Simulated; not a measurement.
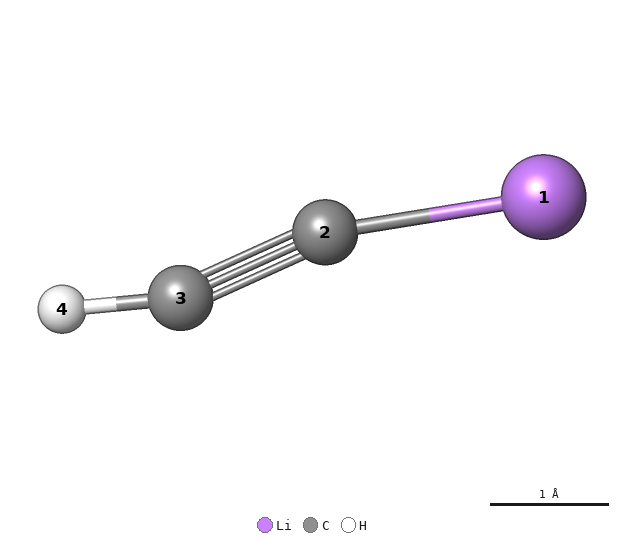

Simulated data, not a measurement (program: the program).

The atoms are numbered. Geometry: atoms displaced at random (about 0.1 Å) from a stationary point of GFN2-xTB.

Which atoms are bonded, and how long are the bonds?

```
  bond  length (Å)
Li1–C2       1.881
 C2–C3       1.357
 C3–H4       1.022
```

The CCSD(T)/def2-TZVPP run behind this (4 atoms in its input) needed 3.6 s of wall time on 4 threads (processor not recorded). The program was a development build.
